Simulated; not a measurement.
For At³⁺ in [Xe] 4f14 5d10 6s2 6p2, the spin moment of the 6p shell is fixed at a series of values. Theory: scalar-relativistic Kohn-Sham, PBE, spin-polarised, spherical densities, finite nucleus (computed with the in-house radial solver). Wanted, and plotted below: the energy and the exchange splitting.

The energy falls with the moment, to −0.901 eV at M = 2 μB, the largest moment run, in line with Hund's first rule (at fractional spins the functional's fractional-spin error adds to the fall). A fit E = −I M²/4 gives an exchange integral I of about 0.90 eV, and the exchange splitting grows nearly in proportion to M, to 1.80 eV (0.90 eV per μB).

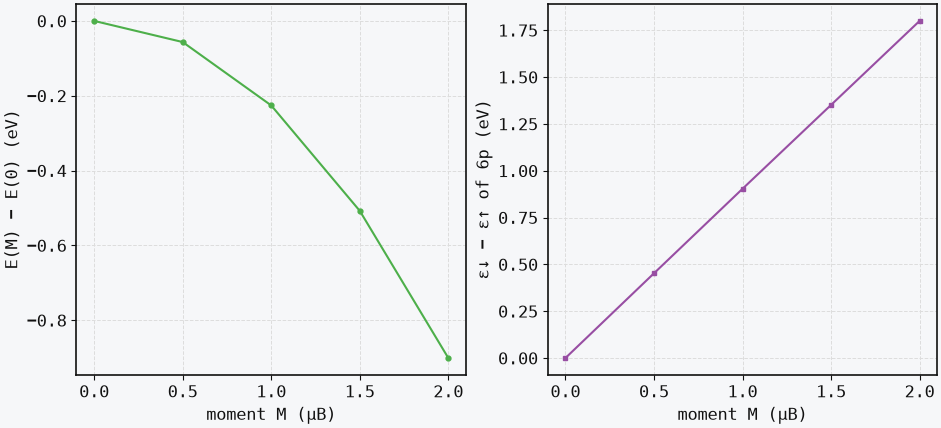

Cost: 5 timed runs behind this needed 0.39 s of wall time each, on one thread (processor not recorded).
